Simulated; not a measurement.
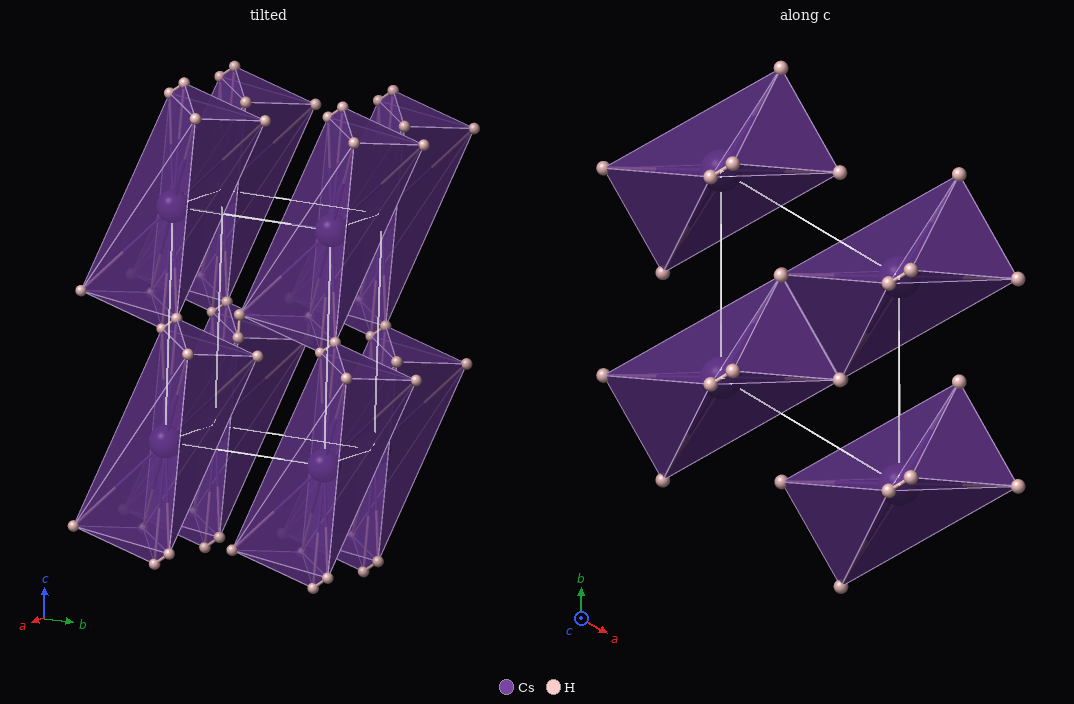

Polyhedral model, viewed slightly off an axis and along the c axis. The unit cell is drawn as a box. Some neighbours outside the box are added.

CsH6, a = 5.415 Å, b = 5.417 Å, c = 7.745 Å, α = 96.70°, β = 96.04°, γ = 119.62°. The cell started as a structure type filled with these elements by a generator (whether the compound takes this form wasn't checked). Earlier steps of the study, as a rule a relaxation of our own, may have changed the cell and positions, so they can lie some per cent off the listed ones. It was the input of a calculation with the program.

This one geometry was computed with an electronic-structure code (DFT, plane waves, PAW) at three levels of theory: r2SCAN, PBE and PBE with spin-orbit coupling.

**How does the band gap change with the level of theory?**

All levels give a metal.

**Collect the results in a table.**

| level | cutoff (eV) | k-mesh of the run's cell | gap (eV) | pressure (GPa) |
| --- | --- | --- | --- | --- |
| r2SCAN | 500 | 8×8×6 | metal | -0.2 |
| PBE | 420 | 8×8×6 | metal | 0.0 |
| PBE with spin-orbit coupling | 420 | 8×8×6 | metal | 0.0 |

Gaps are taken on the k-mesh, the band path or extra points of each run.

Wall-clock times with 7 atoms in the input: PBE single point, 42 s; PBE single point with spin-orbit coupling, 49 s; r2SCAN single point, 65 s. They ran on 4 threads of Intel Xeon 6975P-C (Granite Rapids). Each time covers all that its run computed. The hosts were shared, and the program was a development build.
